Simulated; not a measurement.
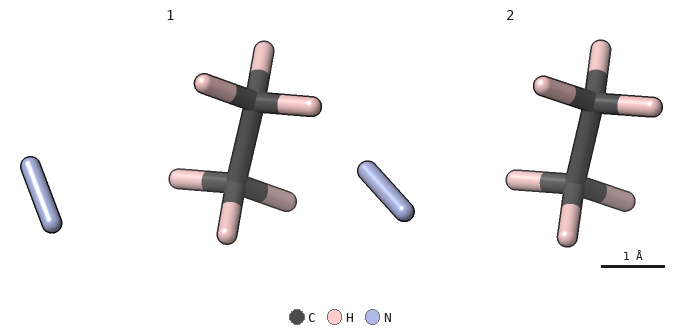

Two geometries of C$_{2}$H$_{6}$N$_{2}$, drawn at one scale. One is the start of a relaxation, the other its converged end. A stick model, seen at a tilt.

Level of theory: RKS PBE0-D4/def2-TZVP. (force threshold 0.005 eV/Å; at most 200 steps)

> Which of the two is the end point?

Structure 1 is the relaxed one. The energy falls by 0.071 eV in 26 accepted moves (37 points after the start). The largest force component goes from 2.8 to 0.0024 eV/Å. The line search rejected the trial steps at points 5, 6, 7, 10, 12, 14, 15, 29 and more of the run, counted from 0. The forces were under the threshold at step 4 (counted from 0), but the run went on from there. The largest move after the best rigid fit is that of an N atom, 0.27 Å. Largest moves by element: N 0.27 Å, H 0.08 Å, C 0.04 Å. Among the contacts that change: N–N 1.112 → 1.089 Å, C–H 1.110 → 1.093 Å, C–C 1.528 → 1.519 Å.

Limits of the set-up: the start holds two separate molecules, 3.1 Å apart at their closest, whose relative position is a soft coordinate.

The PBE0-D4/def2-TZVP relaxation behind this (10 atoms in its input) took 35 s of wall time on 4 threads of Intel Xeon Platinum 8488C. Command: `dft run in.yaml --threads 4 --pin off --events-out ev --progress --plain --max-ram 9574MiB`. The host was shared, and the program was a development build.
